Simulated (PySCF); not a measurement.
# C3H10OSSi: a tour of settings

Aim: see how C3H10OSSi (`CCO[SiH2]SC`) answers to the choice of functional, basis, grid and SCF options, and what happens with inputs that are wrong on purpose.

Computed with PySCF 2.14.0, with density-fitted response routines of our own, on a single molecule in the gas phase. Atoms count from 0, in the outputs and in this text.

## (1) Starting geometry

16 atoms, charge 0, multiplicity 1; geometry from: GFN2-xTB.

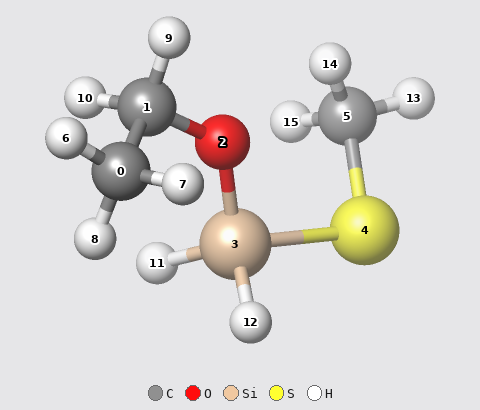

As it starts; carbon grey, oxygen red, silicon light orange, sulfur yellow, hydrogen white, atoms numbered.

## (2) NMR shieldings: LDA/def2-SVP

Job settings and geometry (Å):

```
{"job": {"kind": "nmr", "xc": "LDA", "basis": "def2-SVP", "pop": true}, "charge": 0, "multiplicity": 1}
C     -2.569522    -0.076002     0.451879
C     -1.429949     0.521544    -0.354632
O     -0.181392     0.336498     0.252353
Si     0.527415    -1.022604     0.758455
S      2.469449    -0.389014     1.366492
C      2.954715     0.656361    -0.045924
H     -3.519693     0.169272    -0.014296
H     -2.556887     0.321097     1.463310
H     -2.464247    -1.156864     0.501042
H     -1.563548     1.603535    -0.456477
H     -1.408676     0.076129    -1.356448
H      0.634249    -1.991097    -0.333467
H     -0.069151    -1.614374     1.944411
H      3.891972     1.131305     0.222332
H      2.188354     1.405023    -0.214830
H      3.089314     0.038135    -0.928128
```

Level: GIAO LDA/def2-SVP NMR shielding, non-relativistic, gas phase.

Command:

```
$ OMP_NUM_THREADS=1 python probes_run.py task.json out
```

One launch serves the whole session: the jobs run in the order shown.

The log of the run:

```text
coarse grid: 13792 points
cycle   1  E = -878.4505214351  dE =  4.199e-01  |g| = 8.016e-01  |ddm| = 3.936e+00
cycle   2  E = -877.9066820727  dE =  5.438e-01  |g| = 1.797e+00  |ddm| = 3.065e+00
cycle   3  E = -878.5785534626  dE = -6.719e-01  |g| = 2.467e-01  |ddm| = 2.472e+00
cycle   4  E = -878.5920123141  dE = -1.346e-02  |g| = 8.931e-02  |ddm| = 3.658e-01
cycle   5  E = -878.5937717330  dE = -1.759e-03  |g| = 2.569e-02  |ddm| = 1.130e-01
cycle   6  E = -878.5939724375  dE = -2.007e-04  |g| = 8.346e-03  |ddm| = 4.692e-02
cycle   7  E = -878.5939919869  dE = -1.955e-05  |g| = 2.189e-03  |ddm| = 1.086e-02
cycle   8  E = -878.5939931308  dE = -1.144e-06  |g| = 4.736e-04  |ddm| = 2.223e-03
final grid: 122224 points
cycle   9  E = -878.7201322546  dE = -3.578e-05  |g| = 4.572e-03  |ddm| = 2.429e-02
cycle  10  E = -878.7201244841  dE =  7.771e-06  |g| = 7.115e-03  |ddm| = 1.026e-02
cycle  11  E = -878.7201375013  dE = -1.302e-05  |g| = 7.364e-04  |ddm| = 6.555e-03
cycle  12  E = -878.7201376776  dE = -1.763e-07  |g| = 1.963e-04  |ddm| = 1.323e-03
cycle  13  E = -878.7201376872  dE = -9.646e-09  |g| = 5.764e-05  |ddm| = 2.509e-04
cycle  14  E = -878.7201376881  dE = -8.497e-10  |g| = 1.278e-05  |ddm| = 7.448e-05
converged SCF energy = -878.7201376881

GIAO shielding tensors (ppm)
atom      isotropic    diamagn.    paramagn.     s11        s22        s33       span
  0 C      174.892     249.052     -74.160    161.840    172.087    190.747     28.907
  1 C      132.303     243.847    -111.544    100.766    117.554    178.589     77.823
  2 O      291.226     392.997    -101.771    236.013    307.703    329.961     93.948
  3 Si     409.954     884.662    -474.708    351.713    407.493    470.656    118.943
  4 S      697.118    1055.452    -358.334    610.995    682.465    797.893    186.899
  5 C      183.555     247.817     -64.262    173.245    176.371    201.049     27.805
  6 H       30.330      27.142       3.188     26.682     27.267     37.041     10.359
  7 H       29.970      29.742       0.228     26.720     28.348     34.844      8.124
  8 H       30.131      30.835      -0.705     26.328     29.558     34.506      8.177
  9 H       27.084      29.613      -2.529     21.533     27.393     32.327     10.794
 10 H       27.150      31.052      -3.902     22.023     27.317     32.110     10.087
 11 H       25.221      31.451      -6.230     20.691     24.321     30.651      9.960
 12 H       25.516      30.523      -5.006     21.422     24.373     30.754      9.331
 13 H       29.651      28.467       1.183     23.948     26.941     38.064     14.116
 14 H       29.114      31.585      -2.471     22.265     29.233     35.846     13.581
 15 H       29.561      30.304      -0.743     24.349     26.970     37.365     13.016
```

Run time: 24 s. Hardware: 1 thread of Arm Neoverse V1, shared host; peak memory 0.64 GiB.

The references, computed at this level on geometries of the same kind, shield at (ppm): ¹H TMS 31.31, ¹³C TMS 193.3, ²⁹Si TMS 384.4, ¹⁷O H2O 351.0. Their shielding less the atom's gives the shift. The references are single molecules in the gas phase, so shifts against H2O, NH3, PH3, H3PO4 or CFCl3 are not on the usual liquid scales and can be off by tens of ppm. Atoms listed in one row are averaged.

| atoms | environment | σ (ppm) | δ (ppm) |
| --- | --- | --- | --- |
| C1 | sp3 CH2 bonded to O | 132.3 | 61.0 |
| C0 | methyl carbon | 174.9 | 18.4 |
| C5 | methyl carbon bonded to S | 183.6 | 9.7 |
| H11, H12 | hydrogen on a silicon bonded to O, S | 25.37 | 5.94 |
| H9, H10 | hydrogen on an sp3 CH2 bonded to O | 27.12 | 4.19 |
| H13, H14, H15 | hydrogen on a methyl carbon bonded to S | 29.44 | 1.87 |
| H6, H7, H8 | hydrogen on a methyl carbon | 30.14 | 1.16 |
| O2 | oxygen bonded to C, Si | 291.2 | 59.8 |
| Si3 | silicon bonded to O, S, 2 H | 410.0 | -25.6 |
| S4 | sulfur bonded to C, Si | 697 | – |

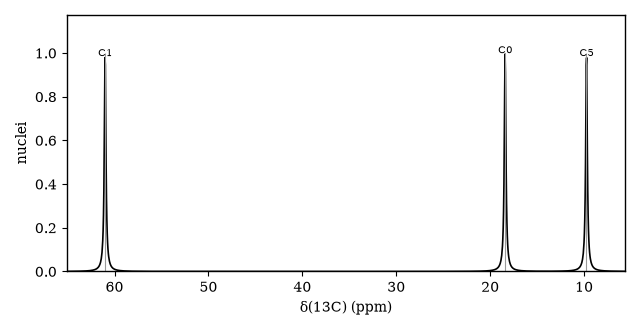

¹³C lines at the computed shifts, without couplings. Lines are broadened to a width of 0.21 ppm (Lorentzian).

The run also stored atomic charges by several schemes (e):

| atoms | Mulliken | IAO | Hirshfeld | ESP fit |
| --- | --- | --- | --- | --- |
| C0 | -0.19 | -0.46 | -0.13 | -0.34 |
| C1 | 0.07 | -0.07 | 0.00 | 0.21 |
| O2 | -0.35 | -0.59 | -0.18 | -0.28 |
| Si3 | 0.36 | 0.79 | 0.29 | 0.26 |
| S4 | -0.20 | -0.16 | -0.09 | -0.21 |
| C5 | -0.24 | -0.52 | -0.12 | -0.37 |

IAO charges:

C0 -0.46; C1 -0.07; O2 -0.59; Si3 0.79; S4 -0.16; C5 -0.52; H6 0.16; H7 0.16; H8 0.15; H9 0.15; H10 0.13; H11 -0.14; H12 -0.11; H13 0.18; H14 0.17; H15 0.16

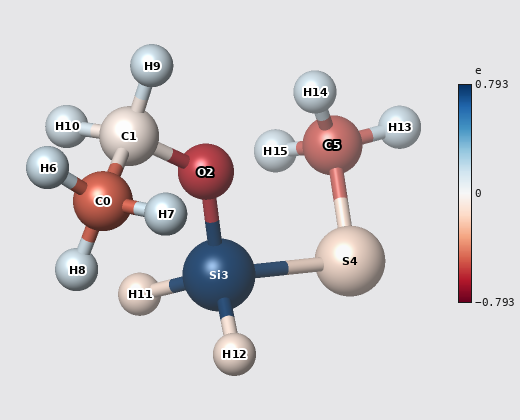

IAO charges, as colours on the atoms.

Mayer bond orders: C0–C1 1.11, C1–O2 0.99, O2–Si3 1.15, Si3–S4 1.14, S4–C5 1.02.

Orbitals, density, ELF and potential are computed afterwards from the orbital file.

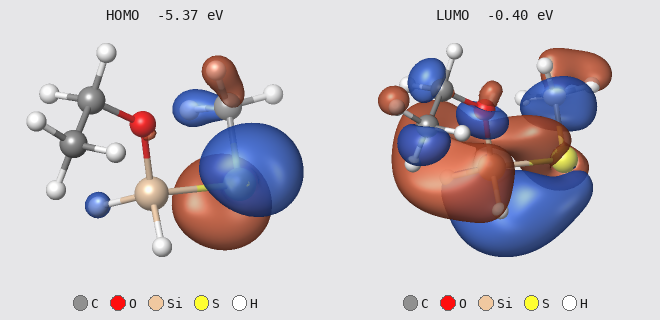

LDA/def2-SVP orbitals near the gap, drawn at the value that encloses 70 % of each; the two colours are the two signs.

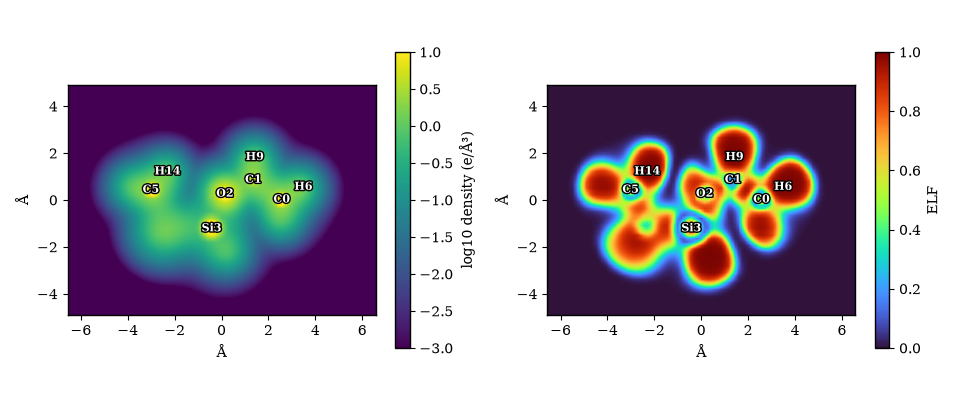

Density (left) and ELF (right) in a plane through or near 8 of the atoms.

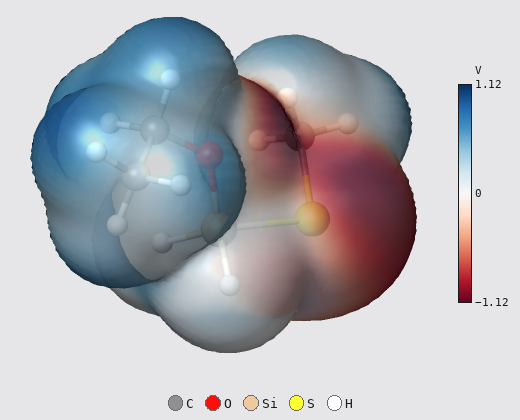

Electrostatic potential on the surface of density 0.002 e/bohr³; red is low, blue high. It runs from -1.12 V near S4 to 0.87 V near H8.

## (3) Shielding tensors: PBE0/cc-pVDZ

The job, as its differences from that of step 2:

```diff
@@ -1,2 +1,2 @@
-{"job": {"kind": "nmr", "xc": "LDA", "basis": "def2-SVP", "pop": true}, "charge": 0, "multiplicity": 1}
+{"job": {"kind": "nmr", "xc": "PBE0", "basis": "cc-pVDZ", "pop": true}, "charge": 0, "multiplicity": 1}
 C     -2.569522    -0.076002     0.451879
```

Level: GIAO PBE0/cc-pVDZ NMR shielding, non-relativistic, gas phase.

The log of the run:

```text
coarse grid: 13792 points
cycle   1  E = -882.7015399009  dE =  5.630e-01  |g| = 6.517e-01  |ddm| = 6.900e+00
cycle   2  E = -882.5883296617  dE =  1.132e-01  |g| = 1.008e+00  |ddm| = 2.333e+00
cycle   3  E = -882.7873109813  dE = -1.990e-01  |g| = 1.014e-01  |ddm| = 1.341e+00
cycle   4  E = -882.7895037039  dE = -2.193e-03  |g| = 3.247e-02  |ddm| = 2.236e-01
cycle   5  E = -882.7897833386  dE = -2.796e-04  |g| = 5.560e-03  |ddm| = 7.202e-02
cycle   6  E = -882.7897922985  dE = -8.960e-06  |g| = 1.186e-03  |ddm| = 1.176e-02
final grid: 122224 points
cycle   7  E = -882.8042046609  dE = -1.590e-05  |g| = 1.052e-02  |ddm| = 5.928e-02
cycle   8  E = -882.8041864066  dE =  1.825e-05  |g| = 1.390e-02  |ddm| = 3.729e-02
cycle   9  E = -882.8042311016  dE = -4.469e-05  |g| = 1.137e-03  |ddm| = 2.075e-02
cycle  10  E = -882.8042313791  dE = -2.775e-07  |g| = 1.916e-04  |ddm| = 1.933e-03
cycle  11  E = -882.8042313870  dE = -7.909e-09  |g| = 6.211e-05  |ddm| = 3.437e-04
cycle  12  E = -882.8042313880  dE = -1.014e-09  |g| = 2.101e-05  |ddm| = 1.233e-04
cycle  13  E = -882.8042313881  dE = -1.137e-10  |g| = 2.950e-06  |ddm| = 3.686e-05
converged SCF energy = -882.8042313881

GIAO shielding tensors (ppm)
atom      isotropic    diamagn.    paramagn.     s11        s22        s33       span
  0 C      178.317     247.552     -69.235    164.882    175.324    194.747     29.864
  1 C      137.744     242.599    -104.854    107.655    123.985    181.593     73.938
  2 O      303.398     389.882     -86.485    256.328    313.748    340.116     83.788
  3 Si     434.925     884.837    -449.912    385.093    435.894    483.787     98.694
  4 S      718.636    1058.327    -339.691    628.912    695.497    831.498    202.586
  5 C      186.874     247.707     -60.833    177.378    179.772    203.473     26.094
  6 H       30.683      27.596       3.087     27.033     27.610     37.406     10.373
  7 H       30.303      29.947       0.356     27.042     28.751     35.115      8.074
  8 H       30.523      31.072      -0.549     26.766     30.052     34.752      7.986
  9 H       27.550      30.150      -2.600     22.039     27.633     32.978     10.939
 10 H       27.651      31.374      -3.723     22.507     27.647     32.799     10.292
 11 H       26.258      31.883      -5.625     21.786     25.218     31.771      9.986
 12 H       26.539      31.199      -4.659     22.266     25.360     31.992      9.726
 13 H       29.968      28.658       1.310     24.303     27.220     38.382     14.078
 14 H       29.378      32.225      -2.847     22.629     29.451     36.056     13.427
 15 H       29.824      30.863      -1.040     24.657     27.233     37.581     12.924
```

It took 16 s on 1 thread of Arm Neoverse V1, shared host; peak memory 0.74 GiB.

In short: δ C1 61.4, C0 20.8, C5 12.2, O2 41.6, H11 5.35, H9 4.15 ppm (means over like atoms).

## (4) Shielding tensors: HF/Sadlej pVTZ

Job settings and geometry (Å):

```
{"job": {"kind": "nmr", "xc": "HF", "basis": "Sadlej pVTZ", "pop": true, "scf": {"max_cycle": 56}}, "charge": 0, "multiplicity": 1}
C     -2.646608    -0.078282     0.465435
C     -1.472847     0.537190    -0.365271
O     -0.186834     0.346593     0.259924
Si     0.543237    -1.053282     0.781209
S      2.543532    -0.400684     1.407487
C      3.043356     0.676052    -0.047302
H     -3.625284     0.174350    -0.014725
H     -2.633594     0.330730     1.507209
H     -2.538174    -1.191570     0.516073
H     -1.610454     1.651641    -0.470171
H     -1.450936     0.078413    -1.397141
H      0.653276    -2.050830    -0.343471
H     -0.071226    -1.662805     2.002743
H      4.008731     1.165244     0.229002
H      2.254005     1.447174    -0.221275
H      3.181993     0.039279    -0.955972
```

Method: GIAO HF/Sadlej pVTZ NMR shielding, non-relativistic, gas phase.

The log of the run:

```text
final grid: 122224 points
cycle   1  E = -880.7334138944  dE =  2.807e-01  |g| = 6.362e-01  |ddm| = 9.073e+00
cycle   2  E = -880.8224530414  dE = -8.904e-02  |g| = 3.742e-01  |ddm| = 3.195e+00
cycle   3  E = -880.8505645187  dE = -2.811e-02  |g| = 7.268e-02  |ddm| = 1.041e+00
cycle   4  E = -880.8523297670  dE = -1.765e-03  |g| = 2.116e-02  |ddm| = 3.265e-01
cycle   5  E = -880.8524885245  dE = -1.588e-04  |g| = 4.888e-03  |ddm| = 7.242e-02
cycle   6  E = -880.8525023881  dE = -1.386e-05  |g| = 1.459e-03  |ddm| = 2.067e-02
cycle   7  E = -880.8525043193  dE = -1.931e-06  |g| = 5.687e-04  |ddm| = 6.920e-03
cycle   8  E = -880.8525045491  dE = -2.298e-07  |g| = 1.470e-04  |ddm| = 2.374e-03
cycle   9  E = -880.8525045689  dE = -1.981e-08  |g| = 3.628e-05  |ddm| = 7.307e-04
cycle  10  E = -880.8525045699  dE = -1.016e-09  |g| = 1.148e-05  |ddm| = 1.538e-04
cycle  11  E = -880.8525045700  dE = -1.053e-10  |g| = 3.892e-06  |ddm| = 4.854e-05
converged SCF energy = -880.8525045700

GIAO shielding tensors (ppm)
atom      isotropic    diamagn.    paramagn.     s11        s22        s33       span
  0 C      176.005     167.090       8.915    158.951    171.998    197.067     38.116
  1 C      133.365     175.364     -41.998    103.900    118.895    177.300     73.400
  2 O      307.593     333.263     -25.670    270.019    310.789    341.969     71.950
  3 Si     425.305     891.660    -466.355    389.924    425.519    460.471     70.548
  4 S      687.211    1047.563    -360.351    589.130    650.450    822.053    232.923
  5 C      182.928     152.359      30.569    171.249    175.952    201.581     30.332
  6 H       30.246      21.213       9.032     26.578     27.164     36.995     10.418
  7 H       29.849      21.253       8.596     26.552     28.438     34.555      8.003
  8 H       30.069      25.374       4.694     26.431     29.542     34.234      7.803
  9 H       27.498      23.726       3.771     22.442     27.478     32.574     10.133
 10 H       27.580      23.682       3.898     22.887     27.399     32.454      9.567
 11 H       26.563      30.194      -3.631     22.354     25.576     31.758      9.404
 12 H       26.867      27.418      -0.550     22.755     25.897     31.951      9.196
 13 H       29.408      36.234      -6.826     24.166     26.591     37.468     13.302
 14 H       28.877      20.169       8.708     22.680     28.807     35.144     12.464
 15 H       29.224      27.686       1.538     24.337     26.638     36.695     12.358
```

Run time: 22 s. Hardware: 1 thread of Arm Neoverse V1, shared host; peak memory 0.92 GiB.

All coordinates were scaled by 1.03, so these values belong to a distorted geometry and are kept out of the summary. Its HOMO lies at -9.41 eV, against -5.37 eV in step 2 (LDA/def2-SVP), a different level, so the two don't compare directly.

## (5) Indirect couplings: B3LPY/ANO-RCC-VDZP

Job settings and geometry (Å):

```
{"job": {"kind": "j", "xc": "B3LPY", "basis": "ANO-RCC-VDZP", "scf": {"max_cycle": 68}}, "charge": 2, "multiplicity": 1}
C     -2.569522    -0.076002     0.451879
C     -1.429949     0.521544    -0.354632
O     -0.181392     0.336498     0.252353
Si     0.527415    -1.022604     0.758455
S      2.469449    -0.389014     1.366492
C      2.954715     0.656361    -0.045924
H     -3.519693     0.169272    -0.014296
H     -2.556887     0.321097     1.463310
H     -2.464247    -1.156864     0.501042
H     -1.563548     1.603535    -0.456477
H     -1.408676     0.076129    -1.356448
H      0.634249    -1.991097    -0.333467
H     -0.069151    -1.614374     1.944411
H      3.891972     1.131305     0.222332
H      2.188354     1.405023    -0.214830
H      3.089314     0.038135    -0.928128
```

Method: B3LPY/ANO-RCC-VDZP.

The log of the run:

```text
KeyError: "LibXCFunctional: name 'B3LPY' not found."
```

Wall time 0.25 s (1 thread of Arm Neoverse V1, shared host).

Diagnosis: No functional is called B3LPY: the name is misspelt. Besides, the charge was set to +2 in this input. Cure: type the name correctly, and undo the other change.

[end of part 1 of 2]
